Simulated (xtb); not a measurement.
**Geometry relaxation, with input and output: CH₇SbSi (part 1 of 3)**

System: CH₇SbSi, SMILES [SiH3][CH2][SbH2].
Method: GFN2-xTB (xtb 6.7.1 later snapshot).

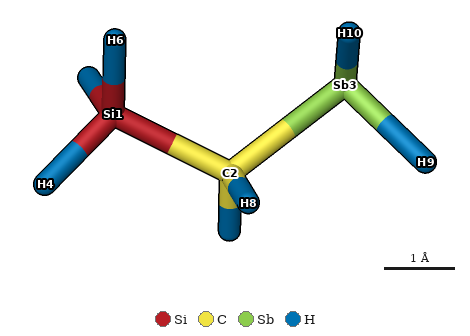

The input geometry (stick view, seen at a tilt; atoms are numbered from 1 in the order of the input). Sticks mark near contacts. Bond lengths as drawn: C–H 1.09 Å, C–Sb 2.16 Å, C–Si 1.89 Å, H–Sb 1.70 Å and H–Si 1.46 to 1.47 Å.

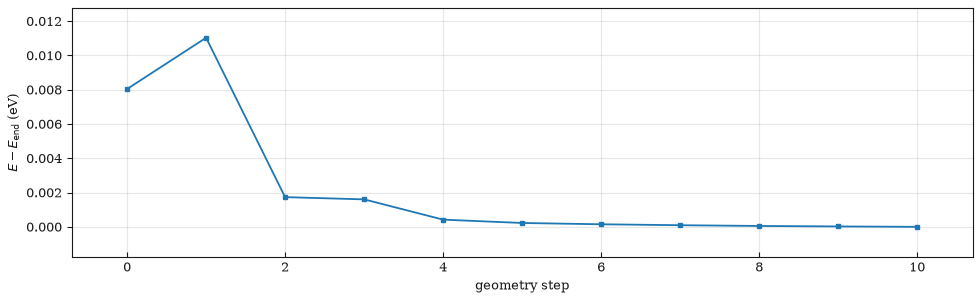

Progress of the relaxation, step by step (steps are counted from 0).

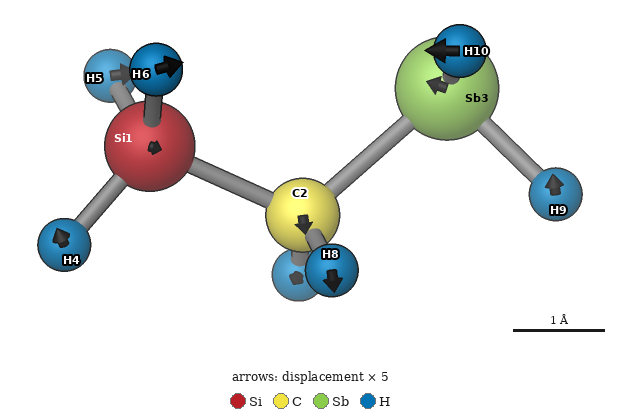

The starting structure with the displacements as black arrows, magnified 5 times (ball-and-stick view, seen at a tilt). The two geometries are laid on each other by the best rigid fit. H10 moves most after the best rigid fit: 0.080 Å. Largest moves by element: H 0.080 Å, Sb 0.050 Å, C 0.045 Å, Si 0.030 Å. Among the contacts that change: Sb3–H9 1.700 → 1.710 Å. Among the angles that change: Si1–C2–Sb3 115.6° → 112.3°. After 10 geometry steps the energy has fallen by 0.008 eV. (Atoms are counted from 1 in the order of the input.)

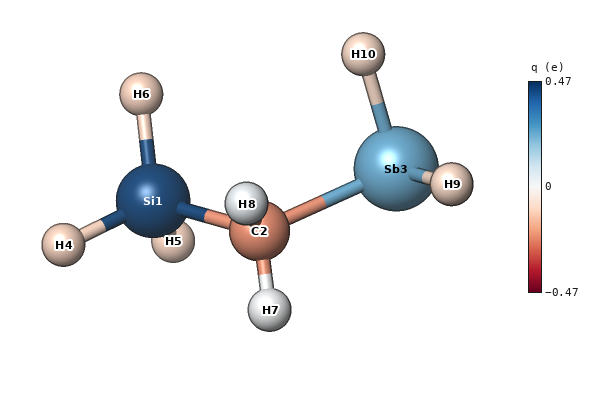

Mulliken charges, as the colour of each atom (ball-and-stick view, seen at a tilt; atoms are numbered from 1 in the order of the input). By element: Si +0.45, C −0.22, Sb +0.24 and H −0.11 to +0.03 e.

The input that produced these results follows, with the program's output.

## Input (start.xyz)
```
10
start
Si     0.86348    -1.71134    -1.66863
C      0.26747    -0.92282    -0.05432
Sb     1.81300    -0.05446     1.18834
H     -0.31177    -2.23900    -2.37277
H      1.78738    -2.80895    -1.37409
H      1.51779    -0.70157    -2.50367
H     -0.24993    -1.65623     0.56226
H     -0.44799    -0.12742    -0.25733
H      0.69181     0.81804     2.12227
H      1.97287     1.30800     0.18462
```

Run as:
```bash
xtb start.xyz -o tight --parallel 1 > run.log 2> xtb.err
```

## What the program printed
```
* xtb version 6.7.1
   ID    Z sym.   atoms
    1   14 Si     1
    2    6 C      2
    3   51 Sb     3
    4    1 H      4-10

           -------------------------------------------------
          |                Calculation Setup                |
           -------------------------------------------------

          program call               : xtb start.xyz -o tight --parallel 1
          coordinate file            : start.xyz
          omp threads                :                     1

           -------------------------------------------------
          |                 G F N 2 - x T B                 |
           -------------------------------------------------

      * Hamiltonian:
        H0-scaling (s, p, d)           1.850000    2.230000    2.230000
        zeta-weighting                 0.500000
      * Dispersion:
        s8                             2.700000
        a1                             0.520000
        a2                             5.000000
        s9                             5.000000
      * Repulsion:
        kExp                           1.500000    1.000000
        rExp                           1.000000
      * Coulomb:
        alpha                          2.000000
        third order                    shell-resolved
        anisotropic                    true
        a3                             3.000000
        a5                             4.000000
        cn-shift                       1.200000
        cn-exp                         4.000000
        max-rad                        5.000000

          ...................................................
          :                      SETUP                      :
          :.................................................:
          :  # basis functions                  31          :
          :  # atomic orbitals                  29          :
          :  # shells                           15          :
          :  # electrons                        20          :
          :  max. iterations                   250          :
          :  Hamiltonian                  GFN2-xTB          :
          :  restarted?                      false          :
          :  GBSA solvation                  false          :
          :  PC potential                    false          :
          :  electronic temp.          300.0000000     K    :
          :  accuracy                    1.0000000          :
          :  -> integral cutoff          0.2500000E+02      :
          :  -> integral neglect         0.1000000E-07      :
          :  -> SCF convergence          0.1000000E-05 Eh   :
          :  -> wf. convergence          0.1000000E-03 e    :
          :  Broyden damping             0.4000000          :
          :  net charge                          0          :
          :  unpaired electrons                  0          :
          ...................................................

 iter      E             dE          RMSdq      gap      omega  full diag
   1     -9.5999331 -0.959993E+01  0.677E+00    4.52       0.0  T
   2     -9.6951796 -0.952465E-01  0.369E+00    4.42       1.0  T
   3     -9.6959303 -0.750725E-03  0.261E+00    4.54       1.0  T
   4     -9.6949381  0.992247E-03  0.820E-01    4.45       1.0  T
   5     -9.6969411 -0.200302E-02  0.563E-01    4.52       1.0  T
   6     -9.6971614 -0.220330E-03  0.209E-01    4.50       1.0  T
   7     -9.6971929 -0.314721E-04  0.677E-02    4.50       1.0  T
   8     -9.6971954 -0.249277E-05  0.131E-02    4.50       2.4  T
   9     -9.6971956 -0.158799E-06  0.730E-03    4.50       4.3  T
  10     -9.6971956 -0.267651E-07  0.250E-03    4.50      12.6  T
  11     -9.6971956 -0.153765E-08  0.736E-04    4.50      43.0  T
  12     -9.6971956 -0.160870E-09  0.299E-04    4.50     105.7  T

   *** convergence criteria satisfied after 12 iterations ***

         #    Occupation            Energy/Eh            Energy/eV
      -------------------------------------------------------------
         1        2.0000           -0.7767671             -21.1369
       ...           ...                  ...                  ...
         4        2.0000           -0.4685968             -12.7512
         5        2.0000           -0.4344522             -11.8220
         6        2.0000           -0.4280836             -11.6487
         7        2.0000           -0.4235203             -11.5246
         8        2.0000           -0.4118290             -11.2064
         9        2.0000           -0.3959880             -10.7754
        10        2.0000           -0.3715162             -10.1095 (HOMO)
        11                         -0.2062220              -5.6116 (LUMO)
        12                         -0.1987629              -5.4086
        13                         -0.1755600              -4.7772
        14                         -0.1719072              -4.6778
        15                         -0.1628794              -4.4322
       ...                                ...                  ...
        29                          0.7618266              20.7304
      -------------------------------------------------------------
                  HL-Gap            0.1652942 Eh            4.4979 eV
             Fermi-level           -0.2888691 Eh           -7.8605 eV

 SCC (total)                   0 d,  0 h,  0 min,  0.004 sec
 SCC setup                      ...        0 min,  0.000 sec (  1.488%)
 Dispersion                     ...        0 min,  0.000 sec (  0.748%)
 classical contributions        ...        0 min,  0.000 sec (  0.167%)
 integral evaluation            ...        0 min,  0.001 sec ( 14.231%)
 iterations                     ...        0 min,  0.002 sec ( 58.141%)
 molecular gradient             ...        0 min,  0.001 sec ( 23.299%)
 printout                       ...        0 min,  0.000 sec (  1.634%)

         :::::::::::::::::::::::::::::::::::::::::::::::::::::
         ::                     SUMMARY                     ::
         :::::::::::::::::::::::::::::::::::::::::::::::::::::
         :: total energy              -9.612983128016 Eh    ::
         :: gradient norm              0.006349134823 Eh/a0 ::
         :: HOMO-LUMO gap              4.497883638518 eV    ::
         ::.................................................::
         :: SCC energy                -9.697191953201 Eh    ::
         :: -> isotropic ES            0.021022919726 Eh    ::
         :: -> anisotropic ES          0.003824370339 Eh    ::
         :: -> anisotropic XC          0.003912433036 Eh    ::
         :: -> dispersion             -0.006701579413 Eh    ::
         :: repulsion energy           0.084208825185 Eh    ::
         :: add. restraining           0.000000000000 Eh    ::
         :: total charge              -0.000000000000 e     ::
         :::::::::::::::::::::::::::::::::::::::::::::::::::::

      -----------------------------------------------------------
     |                   =====================                   |
     |                        A N C O P T                        |
     |                   =====================                   |
     |               Approximate Normal Coordinate               |
     |                Rational Function Optimizer                |
      -----------------------------------------------------------

          ...................................................
          :                      SETUP                      :
          :.................................................:
          :   optimization level             tight          :
          :   max. optcycles                   200          :
          :   ANC micro-cycles                  20          :
          :   degrees of freedom                24          :
          :.................................................:
          :   RF solver                   davidson          :
          :   write xtbopt.log                true          :
          :   linear?                        false          :
          :   energy convergence         0.1000000E-05 Eh   :
          :   grad. convergence          0.8000000E-03 Eh/α :
          :   maximum RF displ.          1.0000000          :
          :   Hlow (freq-cutoff)         0.1000000E-01      :
          :   Hmax (freq-cutoff)         5.0000000          :
          :   S6 in model hess.         20.0000000          :
          ...................................................

generating ANC from exact Hessian ...
Using Lindh-Hessian (1995)
 Shifting diagonal of input Hessian by    9.9953888801683922E-003
 Lowest  eigenvalues of input Hessian
    0.000000    0.000000    0.000000    0.000000    0.000000    0.000000
    0.010000    0.010247    0.010770    0.011654    0.011963    0.013324
    0.019087    0.022272    0.024166    0.028767    0.032629    0.035708
 Highest eigenvalues
    0.293857    0.589385    0.598446    0.608063    0.932832    1.016177

........................................................................
.............................. CYCLE    1 ..............................
........................................................................

 iter      E             dE          RMSdq      gap      omega  full diag
   1     -9.6971956 -0.969720E+01  0.446E-05    4.50       0.0  T
   2     -9.6971956 -0.112621E-11  0.211E-05    4.50    1498.9  T
   3     -9.6971956 -0.248690E-13  0.164E-05    4.50    1931.0  T
     SCC iter.                  ...        0 min,  0.001 sec
     gradient                   ...        0 min,  0.001 sec
 * total energy  :    -9.6129831 Eh     change       -0.2190781E-10 Eh
   gradient norm :     0.0063493 Eh/α   predicted     0.0000000E+00 (-100.00%)
   displ. norm   :     0.1849773 α      lambda       -0.6561162E-03
   maximum displ.:     0.1088229 α      in ANC's #2, #6, #4, ...

........................................................................
.............................. CYCLE    2 ..............................
........................................................................

 iter      E             dE          RMSdq      gap      omega  full diag
   1     -9.6964596 -0.969646E+01  0.620E-01    4.52       0.0  T
   2     -9.6964781 -0.184716E-04  0.408E-01    4.51       1.0  T
   3     -9.6964381  0.399745E-04  0.174E-01    4.53       1.0  T
   4     -9.6964846 -0.464981E-04  0.413E-02    4.52       1.0  T
   5     -9.6964847 -0.108180E-06  0.269E-02    4.52       1.2  T
   6     -9.6964851 -0.418908E-06  0.101E-02    4.52       3.1  T
   7     -9.6964852 -0.236274E-07  0.490E-03    4.52       6.5  T
   8     -9.6964852 -0.158531E-07  0.891E-04    4.52      35.5  T
   9     -9.6964852 -0.184707E-09  0.252E-04    4.52     125.5  T
     SCC iter.                  ...        0 min,  0.001 sec
     gradient                   ...        0 min,  0.001 sec
 * total energy  :    -9.6128732 Eh     change        0.1099006E-03 Eh
   gradient norm :     0.0086575 Eh/α   predicted    -0.3392823E-03 (-408.72%)
   displ. norm   :     0.1145463 α      lambda       -0.6954663E-03
   maximum displ.:     0.0889174 α      in ANC's #6, #2, #4, ...

........................................................................
.............................. CYCLE    3 ..............................
........................................................................
```

Time and hardware: the xtb run behind this (10 atoms in its input) took 0.06 s of wall time on one thread of Arm Neoverse V2. The host was shared, so the time is rough.
